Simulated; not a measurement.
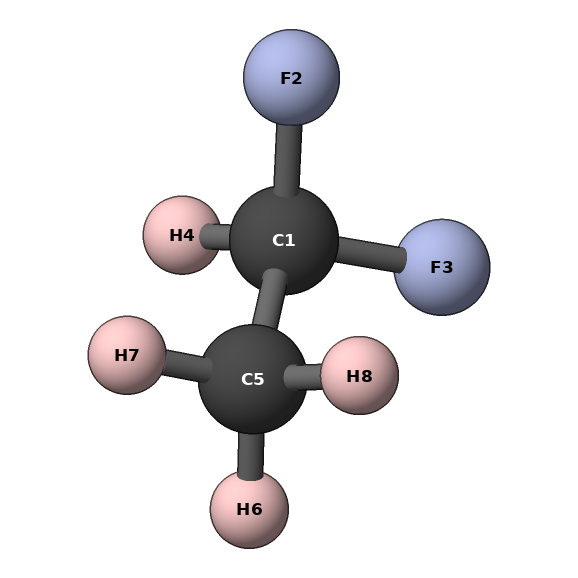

The questions are on Mulliken charges. Computed geometry: PBE0-D4/def2-TZVP optimisation. Method: RKS PBE0-D4/def2-TZVP.

Q: Which atom carries the highest charge (most positive or least negative)?

A: C1 (0.26 e).

Q: And the lowest?

A: C5 (−0.34 e).

Give the Mulliken charges atom by atom.

```
atom  value (e)
  C1       0.26
  F2      −0.20
  F3      −0.20
  H4       0.07
  C5      −0.34
  H6       0.13
  H7       0.13
  H8       0.14
```

Mulliken values depend strongly on the basis set and can even reverse the polarity of a bond.

Cost: the PBE0-D4/def2-TZVP run behind this (8 atoms in its input) took 16 s on 2 threads (processor not recorded). The program was a development build.
